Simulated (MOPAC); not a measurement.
Frequency calculation, with input and output: C2H3AlF2 (part 1 of 2)

C2H3AlF2, computed with MNDOD, closed shell (MOPAC 23.2.5).

The geometry was optimised with MNDOD.

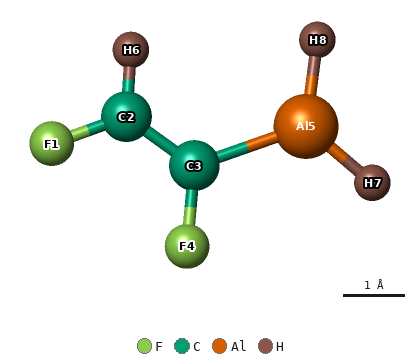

Figure 1. The structure as given in the input (ball-and-stick view, seen on its broad side; atoms are numbered from 1 in the order of the input). Sticks mark near contacts. Bond lengths as drawn: Al–C 1.97 Å, Al–H 1.44 Å, C–C 1.38 Å, C–F 1.32 to 1.34 Å and C–H 1.10 Å.

The input (mol.mop):
```
MNDOD FORCE THERMO(298,398,100) AUX(PRECISION=9) THREADS=1
frequencies of C2H3AlF2

F      1.110409 1     0.534692 1     2.348400 1
C      0.468177 1     0.621131 1     1.196371 1
C      0.310224 1    -0.425556 1     0.306505 1
F      0.825284 1    -1.631034 1     0.585966 1
Al    -0.642161 1    -0.314973 1    -1.412289 1
H      0.053958 1     1.621804 1     0.990511 1
H     -0.743982 1    -1.467310 1    -2.263660 1
H     -1.219572 1     0.959866 1    -1.761455 1
```

Hardware: 1 thread of Arm Neoverse V1, 24 GiB of memory available, shared host.

Launched with:
```bash
mopac mol.mop
```

The program's output:
```
MOPAC v23.2.5
MNDOD CALCULATION RESULTS

 *  MNDOD      - The MNDOD Hamiltonian to be used
 *  FORCE      - FORCE CALCULATION SPECIFIED
 *  THREADS=1  - MULTI-THREADING NOT USED
 *  AUX        - OUTPUT AUXILIARY INFORMATION
 *  THERMO     - THERMODYNAMIC QUANTITIES TO BE CALCULATED
MNDOD FORCE THERMO(298,398,100) AUX(PRECISION=9) THREADS=1
 frequencies of C2H3AlF2

   ATOM   CHEMICAL          X               Y               Z
  NUMBER   SYMBOL      (ANGSTROMS)     (ANGSTROMS)     (ANGSTROMS)

     1       F          1.11040900  *   0.53469200  *   2.34840000  *
     2       C          0.46817700  *   0.62113100  *   1.19637100  *
     3       C          0.31022400  *  -0.42555600  *   0.30650500  *
     4       F          0.82528400  *  -1.63103400  *   0.58596600  *
     5      Al         -0.64216100  *  -0.31497300  *  -1.41228900  *
     6       H          0.05395800  *   1.62180400  *   0.99051100  *
     7       H         -0.74398200  *  -1.46731000  *  -2.26366000  *
     8       H         -1.21957200  *   0.95986600  *  -1.76145500  *

          CARTESIAN COORDINATES

    NO.       ATOM           X           Y           Z

     1         F          1.1104      0.5347      2.3484
     2         C          0.4682      0.6211      1.1964
     3         C          0.3102     -0.4256      0.3065
     4         F          0.8253     -1.6310      0.5860
     5        Al         -0.6422     -0.3150     -1.4123
     6         H          0.0540      1.6218      0.9905
     7         H         -0.7440     -1.4673     -2.2637
     8         H         -1.2196      0.9599     -1.7615

           Empirical Formula: C2 H3 F2 Al  =     8 atoms

      MOLECULAR POINT GROUP   :   Cs

      RHF CALCULATION, NO. OF DOUBLY OCCUPIED LEVELS = 14

          HEAT OF FORMATION =     -68.047003 KCALS/MOLE

          CARTESIAN COORDINATE DERIVATIVES

   NUMBER  ATOM         X            Y            Z

     1       F      0.053683    -0.008196     0.000142
     2       C     -0.028539     0.035449    -0.017389
     3       C     -0.038338    -0.086019    -0.020265
     4       F      0.023845     0.032155     0.021475
     5      Al      0.000012     0.010910    -0.010526
     6       H      0.003347     0.017421     0.016936
     7       H     -0.011406    -0.002430     0.001205
     8       H     -0.002605     0.000710     0.008423

 DIPOLE           X         Y         Z       TOTAL
 POINT-CHG.     2.632    -1.496    -0.001     3.027
 HYBRID        -0.622    -0.088     0.000     0.628
 SUM            2.010    -1.584    -0.001     2.559

          GRADIENT NORM =   0.13309

          MOLECULAR WEIGHT =   92.02

          ROTATIONAL CONSTANTS IN CM(-1)

          A =    0.27583714   B =    0.07346801   C =    0.05801578

           PRINCIPAL MOMENTS OF INERTIA IN UNITS OF 10**(-40)*GRAM-CM**2

          A =      101.4874   B =      381.0365   C =      482.5238

          ORIENTATION OF MOLECULE IN FORCE CALCULATION

    NO.       ATOM         X         Y         Z

     1          F      -2.0820   -0.9876   -0.0000
     2          C      -0.7602   -0.9876   -0.0000
     3          C       0.0237    0.1516   -0.0000
     4          F      -0.5490    1.3635    0.0004
     5         Al       1.9917    0.1705   -0.0002
     6          H      -0.3141   -1.9957    0.0002
     7          H       2.7078    1.4156   -0.0032
     8          H       2.6599   -1.1078    0.0028

    FIRST DERIVATIVES WILL BE USED IN THE CALCULATION OF SECOND DERIVATIVES

          ESTIMATED TIME TO COMPLETE CALCULATION =        0.38 SECONDS

    FOR POINT-GROUP Cs   THERE ARE   2 UNIQUE SYMMETRY FUNCTIONS.

 STEP:   1 TIME =     0.00 SECS, INTEGRAL =      0.00 TIME LEFT: 172800.00
 STEP:   2 TIME =     0.01 SECS, INTEGRAL =      0.01 TIME LEFT: 172799.99
 STEP:   3 TIME =     0.01 SECS, INTEGRAL =      0.02 TIME LEFT: 172799.98
 STEP:   4 TIME =     0.00 SECS, INTEGRAL =      0.02 TIME LEFT: 172799.98
 STEP:   5 TIME =     0.01 SECS, INTEGRAL =      0.02 TIME LEFT: 172799.98
 STEP:   6 TIME =     0.01 SECS, INTEGRAL =      0.03 TIME LEFT: 172799.97
 STEP:   7 TIME =     0.00 SECS, INTEGRAL =      0.03 TIME LEFT: 172799.97
 STEP:   8 TIME =     0.01 SECS, INTEGRAL =      0.04 TIME LEFT: 172799.96
 STEP:   9 TIME =     0.01 SECS, INTEGRAL =      0.05 TIME LEFT: 172799.95
 STEP:  10 TIME =     0.00 SECS, INTEGRAL =      0.05 TIME LEFT: 172799.95
 STEP:  11 TIME =     0.01 SECS, INTEGRAL =      0.05 TIME LEFT: 172799.95
 STEP:  12 TIME =     0.01 SECS, INTEGRAL =      0.06 TIME LEFT: 172799.94
 STEP:  13 TIME =     0.00 SECS, INTEGRAL =      0.06 TIME LEFT: 172799.94
 STEP:  14 TIME =     0.01 SECS, INTEGRAL =      0.07 TIME LEFT: 172799.93
 STEP:  15 TIME =     0.01 SECS, INTEGRAL =      0.08 TIME LEFT: 172799.92
 STEP:  16 TIME =     0.00 SECS, INTEGRAL =      0.08 TIME LEFT: 172799.92
 STEP:  17 TIME =     0.01 SECS, INTEGRAL =      0.09 TIME LEFT: 172799.91
 STEP:  18 TIME =     0.01 SECS, INTEGRAL =      0.09 TIME LEFT: 172799.91
 STEP:  19 TIME =     0.00 SECS, INTEGRAL =      0.09 TIME LEFT: 172799.91
 STEP:  20 TIME =     0.01 SECS, INTEGRAL =      0.10 TIME LEFT: 172799.90
 STEP:  21 TIME =     0.00 SECS, INTEGRAL =      0.10 TIME LEFT: 172799.90
 STEP:  22 TIME =     0.01 SECS, INTEGRAL =      0.11 TIME LEFT: 172799.89
 STEP:  23 TIME =     0.01 SECS, INTEGRAL =      0.12 TIME LEFT: 172799.88
 STEP:  24 TIME =     0.00 SECS, INTEGRAL =      0.12 TIME LEFT: 172799.88

(To convert to Hartree/Bohr^2, multiply by (10^(-21) x N x a0^2)/(4.184 x 627.51) =  0.0642)

           FORCE MATRIX IN MILLIDYNES/ANGSTROM

                  F  1       C  2       C  3       F  4      Al  5       H  6
 ------------------------------------------------------------------------------
     F    1  12.602125
     C    2  10.791893  20.254502
     C    3   1.501871   7.693564  16.881174
     F    4   0.154999   1.471905  10.136694  11.754587
    Al    5   0.131506   0.594773   1.759601   0.760613   5.612961
     H    6   1.061939   5.404602   0.587209   0.157480   0.094914   6.331222
     H    7   0.028178   0.019341   0.185548   0.045781   2.219537   0.004546
     H    8   0.026145   0.037668   0.173206   0.079569   2.178313   0.006277

                  H  7       H  8
 ------------------------------
     H    7   2.405567
     H    8   0.216109   2.379625

          HEAT OF FORMATION =     -68.047003 KCALS/MOLE

          ZERO POINT ENERGY      27.552 KCAL/MOL

           NORMAL COORDINATE ANALYSIS (Total motion = 1 Angstrom)

   Root No.       1         2         3         4         5         6         7         8

                 1 A"      1 A'      2 A"      2 A'      3 A'      3 A"      4 A'      4 A"

                 134.8     178.3     194.2     297.8     446.7     520.0     564.5     641.6

           1    0.0000    0.0540   -0.0000   -0.0723   -0.1182    0.0000   -0.0116    0.0000
           2    0.0000   -0.0612    0.0000   -0.1922   -0.0813   -0.0000   -0.0023   -0.0000
           3    0.0269    0.0000   -0.1072   -0.0000    0.0000    0.0241    0.0000    0.0028
           4   -0.0000    0.0521    0.0000   -0.0745   -0.1044   -0.0000   -0.0087   -0.0000
           5   -0.0000    0.0483   -0.0000    0.0235    0.0601    0.0000   -0.0189    0.0000
           6   -0.0041   -0.0000    0.1354   -0.0000    0.0000   -0.0792    0.0000   -0.0161
           7   -0.0000   -0.0161    0.0000   -0.0465   -0.0356    0.0000    0.0046    0.0000
           8   -0.0000    0.0973   -0.0000   -0.0002    0.0322   -0.0000   -0.0221   -0.0000
           9   -0.0203    0.0000    0.1279    0.0000    0.0000    0.1486   -0.0000    0.0702
          10   -0.0000   -0.0571    0.0000    0.2337   -0.0719   -0.0000    0.0203   -0.0000
          11   -0.0000    0.0729   -0.0000    0.1340    0.0148    0.0000   -0.0149    0.0000
          12   -0.0283    0.0000   -0.0027   -0.0000    0.0000   -0.0500    0.0000   -0.0128
          13    0.0000   -0.0171   -0.0000   -0.0574    0.1859    0.0000   -0.0039   -0.0000
          14    0.0000   -0.0646    0.0000    0.0223    0.0037   -0.0000    0.0447    0.0000
          15    0.0101   -0.0000   -0.0427    0.0000   -0.0000    0.0130   -0.0000   -0.0430
          16   -0.0000    0.1266    0.0000    0.0374   -0.0569   -0.0000   -0.0234   -0.0000
          17   -0.0000    0.0783   -0.0000    0.0638    0.0782    0.0000   -0.0248    0.0000
          18   -0.0156   -0.0000    0.3272   -0.0000   -0.0000   -0.2722   -0.0000   -0.0804
          19    0.0000    0.1381   -0.0000   -0.1513    0.1978   -0.0000    0.3862    0.0000
          20   -0.0000   -0.1551    0.0000    0.0794   -0.0100    0.0000   -0.1923   -0.0000
          21    0.4789   -0.0000    0.0033    0.0001   -0.0000   -0.2083   -0.0001    0.3804
          22   -0.0000   -0.1779   -0.0000    0.0508    0.1332   -0.0000   -0.3740    0.0000
          23    0.0000   -0.1503    0.0000    0.0793   -0.0146    0.0000   -0.1661   -0.0000
          24   -0.4159   -0.0000   -0.2536    0.0000   -0.0000   -0.2046   -0.0000    0.3943

   Root No.       9        10        11        12        13        14        15        16

                 5 A'      6 A'      5 A"      7 A'      8 A'      9 A'     10 A'     11 A'

                 874.7     881.0     921.1    1288.6    1447.3    1629.3    1847.5    2011.2

           1   -0.0348   -0.0013    0.0000   -0.0522   -0.0898   -0.0941   -0.1179   -0.0006
           2   -0.0455   -0.0020   -0.0000   -0.0185    0.0209   -0.0020   -0.0048    0.0000
           3    0.0000   -0.0000    0.0277    0.0000    0.0000    0.0000    0.0000    0.0000
           4   -0.0295   -0.0030   -0.0000    0.0300    0.0410    0.1666    0.3063    0.0024
           5    0.2016    0.0071    0.0000   -0.0912   -0.0929   -0.0228    0.1604    0.0020
           6    0.0000   -0.0000   -0.1532   -0.0000   -0.0000   -0.0000   -0.0000   -0.0000
           7    0.1917    0.0078    0.0000    0.1711    0.0669   -0.1045   -0.0611    0.0005
           8    0.0266    0.0017   -0.0000    0.0335    0.0194    0.2362   -0.2469   -0.0071
           9   -0.0000    0.0000    0.0342   -0.0000   -0.0000    0.0000    0.0000    0.0000
          10    0.0004   -0.0026    0.0000   -0.0359   -0.0077    0.0664   -0.0307   -0.0008
          11   -0.1107   -0.0022   -0.0000    0.0735    0.0163   -0.1244    0.0627    0.0021
          12   -0.0000    0.0000    0.0069    0.0000    0.0000   -0.0000    0.0000    0.0000
          13   -0.0429   -0.0302    0.0000   -0.0095   -0.0042   -0.0001    0.0005    0.0018
          14    0.0003   -0.0011    0.0000   -0.0020   -0.0012   -0.0012    0.0017   -0.0301
          15    0.0000   -0.0000   -0.0004   -0.0000    0.0000    0.0000   -0.0000   -0.0000
          16    0.0325    0.0002    0.0001   -0.4557    0.6715   -0.2273   -0.1225    0.0018
          17    0.2152    0.0071   -0.0000   -0.3116    0.2055   -0.1753   -0.0245    0.0017
          18    0.0000   -0.0000    0.7684    0.0000   -0.0000    0.0000   -0.0000   -0.0000
          19   -0.0817    0.3969   -0.0000   -0.0263   -0.0088    0.0050   -0.0207    0.2102
          20    0.0254   -0.2277    0.0000    0.0150    0.0033    0.0130   -0.0648    0.3363
          21   -0.0000   -0.0000    0.0070    0.0000    0.0000   -0.0000    0.0000   -0.0000
          22   -0.0855    0.4289   -0.0000   -0.0002    0.0023    0.0071    0.0082   -0.2686
          23   -0.0232    0.2231   -0.0000   -0.0004   -0.0009    0.0356   -0.0153    0.4888
          24    0.0000   -0.0001    0.0021   -0.0000    0.0000    0.0000   -0.0000   -0.0000

   Root No.      17        18

                12 A'     13 A'

                2051.1    3344.8

           1   -0.0015    0.0022
           2   -0.0001   -0.0018
           3    0.0000   -0.0000
           4    0.0035    0.0278
           5    0.0024   -0.0668
           6    0.0000   -0.0000
           7   -0.0026    0.0021
           8   -0.0027   -0.0016
           9   -0.0000    0.0000
          10   -0.0004   -0.0002
          11    0.0003    0.0010
          12   -0.0001    0.0000
          13   -0.0157   -0.0004
          14   -0.0048   -0.0002
          15    0.0000   -0.0000
          16   -0.0012   -0.3822
          17   -0.0006    0.8359
          18    0.0001    0.0000
          19    0.2698    0.0006
          20    0.4960    0.0003
          21   -0.0000    0.0000
          22    0.1755    0.0007
          23   -0.3679   -0.0006
          24    0.0000   -0.0000

           MASS-WEIGHTED COORDINATE ANALYSIS (NORMAL COORDINATES)

   Root No.       1         2         3         4         5         6         7         8

                 1 A"      1 A'      2 A"      2 A'      3 A'      3 A"      4 A'      4 A"

                 134.8     178.3     194.2     297.8     446.7     520.0     564.5     641.6

           1    0.0000    0.2796   -0.0000   -0.2025   -0.3956    0.0000   -0.0765    0.0000
           2    0.0000   -0.3170    0.0000   -0.5380   -0.2721   -0.0000   -0.0151   -0.0000
           3    0.1763    0.0000   -0.5047   -0.0001    0.0000    0.1397    0.0001    0.0189
           4   -0.0000    0.2146    0.0000   -0.1659   -0.2778   -0.0000   -0.0454   -0.0000
           5   -0.0000    0.1991   -0.0000    0.0524    0.1600    0.0000   -0.0992    0.0000
           6   -0.0215   -0.0000    0.5069   -0.0000    0.0000   -0.3653    0.0000   -0.0856
           7   -0.0000   -0.0662    0.0000   -0.1036   -0.0947    0.0001    0.0242    0.0000
           8   -0.0000    0.4009   -0.0000   -0.0005    0.0858   -0.0000   -0.1158   -0.0000
           9   -0.1055    0.0000    0.4788    0.0000    0.0000    0.6856   -0.0000    0.3735
          10   -0.0000   -0.2958    0.0000    0.6540   -0.2407   -0.0000    0.1335   -0.0000
          11   -0.0000    0.3777   -0.0000    0.3751    0.0494    0.0000   -0.0981    0.0000
          12   -0.1853    0.0002   -0.0129   -0.0000    0.0001   -0.2904    0.0001   -0.0858
          13    0.0000   -0.1055   -0.0000   -0.1913    0.7417    0.0000   -0.0304   -0.0000
          14    0.0000   -0.3988    0.0000    0.0744    0.0149   -0.0000    0.3508    0.0000
          15    0.0785   -0.0001   -0.2395    0.0001   -0.0001    0.0896   -0.0002   -0.3426
          16   -0.0000    0.1512    0.0000    0.0241   -0.0439   -0.0000   -0.0354   -0.0000
          17   -0.0000    0.0934   -0.0000    0.0411    0.0603    0.0000   -0.0376    0.0000
          18   -0.0236   -0.0000    0.3549   -0.0000   -0.0000   -0.3638   -0.0000   -0.1240
          19    0.0001    0.1648   -0.0000   -0.0975    0.1525   -0.0000    0.5859    0.0000
          20   -0.0000   -0.1851    0.0000    0.0512   -0.0077    0.0000   -0.2918   -0.0000
          21    0.7227   -0.0000    0.0036    0.0000   -0.0000   -0.2784   -0.0001    0.5861
          22   -0.0000   -0.2124   -0.0000    0.0327    0.1027   -0.0000   -0.5675    0.0000
          23    0.0000   -0.1794    0.0000    0.0511   -0.0112    0.0000   -0.2519   -0.0000
          24   -0.6276   -0.0000   -0.2750    0.0000   -0.0000   -0.2735   -0.0000    0.6076

   Root No.       9        10        11        12        13        14        15        16

                 5 A'      6 A'      5 A"      7 A'      8 A'      9 A'     10 A'     11 A'

                 874.7     881.0     921.1    1288.6    1447.3    1629.3    1847.5    2011.2
```

The MOPAC run behind this (8 atoms in its input) took 0.16 s (wall time) on one thread of Arm Neoverse V1. The machine was shared, so the time is rough.
